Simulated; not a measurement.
# F-SiC-F chair under F-SiC-H chair, AB: dipole of the cell against applied field, fitted and tested on a withheld row

System: F-SiC-F chair under F-SiC-H chair, AB, 3 F, 2 C, 2 Si and 1 H in the cell. Cell as run: a = 3.114, b = 3.114, c = 26.785 Å, angles 90.0, 90.0, 120.0°, 8 atoms. From the study “Stack of F-SiC-F chair under F-SiC-H chair, shifted by a third of the diagonal in a perpendicular field”.

Method: plane-wave DFT, PBEsol-D3(BJ), built-in PAW; response to a field along the normal, atoms held. There is no gap over 0.03 eV, with or without the field.

Computed values, one withheld:

```csv
applied field (V/Å),dipole of the cell (e·Å)
-0.3,-0.2615
-0.1,-0.1822
0,-0.1425
0.1,?
0.5,0.0519
```

**Question.** Fit the rows given and predict the dipole of the cell at applied field = 0.1 V/Å.

**Law.** In a weak field the induced dipole is proportional to the field, so the points should lie on a straight line whose intercept is the permanent dipole. In symbols, p = c0 + c1 F, with dipole of the cell in e·Å.

**Fit.** Least squares on 4 rows: the means are 0.025 for F and -0.133575 for the value; the sums about the means are Sxx = 0.3475 and Sxy = 0.135978. So c1 = Sxy/Sxx = 0.391302 and c0 = -0.133575 − c1 × 0.025 = -0.143358.

```
applied field (V/Å)  computed       fit  computed − fit
               -0.3   -0.2615  -0.26075        -0.00075
               -0.1   -0.1822  -0.18249         0.00029
                  0   -0.1425  -0.14336         0.00086
                0.5    0.0519   0.05229        -0.00039
```

The slope, 0.391 e Å²/V, is the response of the cell; times 14.40 eV Å it is a polarisability volume α of 5.63 Å³. Over the cell's area of 8.398 Å², 4πα/A = 8.43 Å, which in a slab model is d (1 − 1/ε).

**Prediction.** At applied field = 0.1 V/Å the law predicts -0.10423 e·Å. The computed value is -0.1029 e·Å, 0.00133 above the prediction (1.3 % of it). The row lies between fitted rows, so this is an interpolation. The miss is 2.1 times the rms residual of the fit, 0.00062.

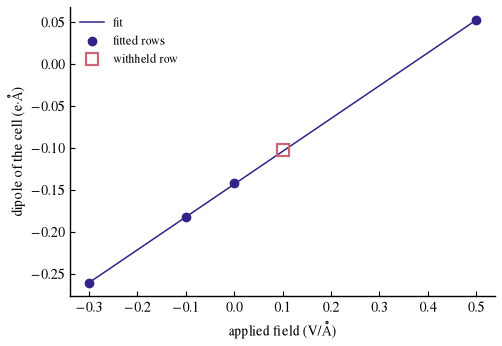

The rows, the fitted law and the withheld row.

Measured cost of this study's runs, whether or not they are used above (PBEsol-D3(BJ), Si2HC2F3, 8 atoms, k-mesh 18×18×1, cutoff 420 eV), all on 2 threads of Arm Neoverse N1, shared host:

| run | runs | wall time |
| --- | --- | --- |
| SCF, bands and DOS | 2 | 2.2 min each |
| SCF and bands | 3 | 59 to 70 s each |

[Logs are printed without paths, hosts, clocks, repeated set-up lines and the standing remarks that a program may print on its own settings, such as how far it seeks lower states.]

[Hosts, paths, dates, database ids (printed as entryN), source tags and the programs' standing remarks are cut or masked in the printed files.]

[Maps of the electrostatic potential energy from the program leave out the sawtooth potential of an applied field or a dipole correction, so their vacuum need not be flat; planar profiles and work functions include it.]
